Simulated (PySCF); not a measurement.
# CH5BClNSi (SMILES Cl[SiH2]B1CN1): SVWN5/def2-SVP

Aim: the vertical ionisation energy of CH5BClNSi at SVWN5/def2-SVP, from 2 runs. The job is set up through a Python script.

The results are computed with PySCF 2.14.0.

**1. The molecule**

The species is CH5BClNSi (10 atoms), meant as a singlet with charge 0. As SMILES, `Cl[SiH2]B1CN1`. The shape is that of a PBE0-D4/def2-TZVP optimisation. This is one conformer, not always the lowest.

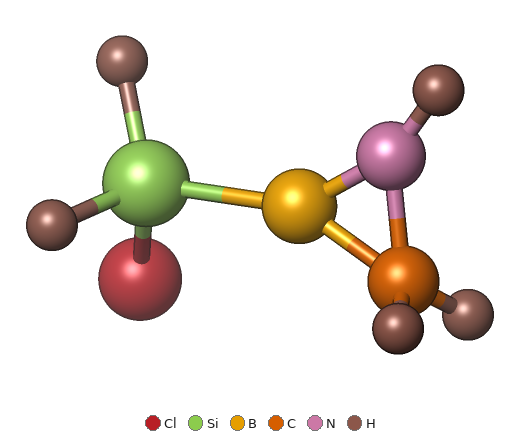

Viewed from a chosen angle; chlorine red, silicon green, boron amber, carbon orange, nitrogen pink, hydrogen brown.

**2. The energy at SVWN5/def2-SVP**

Contents of run.py:

```python
from pyscf import gto, dft

mol = gto.Mole()
mol.atom = '''
Cl    -4.500950     3.059845    -2.022007
Si    -1.018940     3.224062    -0.265507
B      0.338828    -0.258704     0.033637
C      0.156469    -3.146205     0.704868
N      2.344961    -1.783146    -0.267585
H     -1.394618     4.369992     2.268994
H      0.597531     4.931807    -1.795240
H     -0.754001    -4.471659    -0.578067
H      0.258137    -3.796460     2.654120
H      4.129807    -2.225908    -0.727356
'''
mol.basis = 'def2-svp'
mol.unit = 'bohr'
mol.max_memory = 1860
mol.verbose = 3
mol.charge = 0
mol.build()

ks = dft.RKS(mol, xc='svwn')
ks.grids.level = 6
ks.conv_tol = 1e-10
ks.kernel()
if not ks.converged:
    ks = ks.newton().run(ks.mo_coeff, ks.mo_occ)

e_final = ks.e_tot
print('E(%s) = %.9f' % ('SVWN5', e_final))
```

Started as:

```
OMP_NUM_THREADS=1 python run.py
```

Output:

```text
converged SCF energy = -866.355054185977
E(SVWN5) = -866.355054186
```

It took 23 s on 1 thread of Arm Neoverse V2, shared host; peak memory 0.37 GiB.

**3. The doublet cation, same level**

Contents of run.py:

```python
from pyscf import gto, dft

molecule = gto.Mole()
molecule.atom = '''
Cl    -2.381800     1.619200    -1.070000
Si    -0.539200     1.706100    -0.140500
B      0.179300    -0.136900     0.017800
C      0.082800    -1.664900     0.373000
N      1.240900    -0.943600    -0.141600
H     -0.738000     2.312500     1.200700
H      0.316200     2.609800    -0.950000
H     -0.399000    -2.366300    -0.305900
H      0.136600    -2.009000     1.404500
H      2.185400    -1.177900    -0.384900
'''
molecule.spin = 1
molecule.max_memory = 1860
molecule.verbose = 3
molecule.charge = 1
molecule.basis = 'def2-svp'
molecule.build()

mf = dft.UKS(molecule)
mf.xc = 'svwn'
mf.conv_tol = 1e-10
mf.grids.level = 6
mf.kernel()
if not mf.converged:
    mf = mf.newton().run(mf.mo_coeff, mf.mo_occ)

energy = mf.e_tot
print('E = %.10f Eh' % energy)
```

Started as:

```
OMP_NUM_THREADS=1 python run.py
```

Output:

```text
WARN: HOMO -0.453815948618023 >= LUMO -0.453262588326879

WARN: HOMO -0.455167918042382 >= LUMO -0.454403671546612

WARN: HOMO -0.455314691308214 >= LUMO -0.454420659981068

WARN: HOMO -0.455803281674199 >= LUMO -0.455233428144454

WARN: HOMO -0.455917873565878 >= LUMO -0.455190404374188

WARN: HOMO -0.455802900869592 >= LUMO -0.455409705446621

WARN: HOMO -0.455916544862603 >= LUMO -0.4554408398097

WARN: HOMO -0.455950394667889 >= LUMO -0.455514444182052

WARN: HOMO -0.455962639469139 >= LUMO -0.455474309223868

WARN: HOMO -0.455935473022224 >= LUMO -0.455453560945616

WARN: HOMO -0.455952718241298 >= LUMO -0.455487462787714

WARN: HOMO -0.45591029725878 >= LUMO -0.455506721775223

WARN: HOMO -0.455903354683863 >= LUMO -0.455526066616829

WARN: HOMO -0.45589868384699 >= LUMO -0.455533177819432

WARN: HOMO -0.45590023608192 >= LUMO -0.45553172380506

WARN: HOMO -0.455902351393265 >= LUMO -0.455536946744524

WARN: HOMO -0.455906396459138 >= LUMO -0.45553962979849

WARN: HOMO -0.45590633477432 >= LUMO -0.455539679348885

WARN: HOMO -0.455905953215516 >= LUMO -0.45553966514874

WARN: HOMO -0.455906508375727 >= LUMO -0.45553987468333

WARN: HOMO -0.455906487460888 >= LUMO -0.45553981080906

WARN: HOMO -0.455906527536518 >= LUMO -0.455539731471693

SCF not converged.
SCF energy = -866.004810604209 after 50 cycles  <S^2> = 0.75129407  2S+1 = 2.0012937

WARN: HOMO -0.45589625165402 >= LUMO -0.455536644938542

converged SCF energy = -866.004810639437  <S^2> = 0.75129401  2S+1 = 2.0012936
E = -866.0048106394 Eh
```

It took 2.2 min on 1 thread of Arm Neoverse V2, shared host; peak memory 0.43 GiB.

**4. What came out**

At SVWN5/def2-SVP:

| quantity | value |
| --- | --- |
| singlet CH5BClNSi: total energy | -866.35505 Eh |
| singlet CH5BClNSi: dipole moment | 3.04 D |
| singlet CH5BClNSi: HOMO energy | -6.65 eV |
| singlet CH5BClNSi: LUMO energy | -1.95 eV |
| singlet CH5BClNSi: HOMO–LUMO gap | 4.70 eV |
| doublet cation: total energy | -866.00481 Eh |
| doublet cation: HOMO energy (highest over α and β) | -12.41 eV |
| doublet cation: LUMO energy (lowest over α and β) | -12.40 eV |
| doublet cation: ⟨S²⟩ | 0.751 |
| vertical ionisation energy (to the doublet cation) | 9.531 eV |

Removing an electron at fixed nuclei costs 9.53 eV (920 kJ/mol). The negative HOMO energy of the first species, 6.65 eV, lies 2.89 eV below that difference. Mulliken charges (singlet CH5BClNSi) run from -0.21 on Cl1 to +0.21 on Si2.
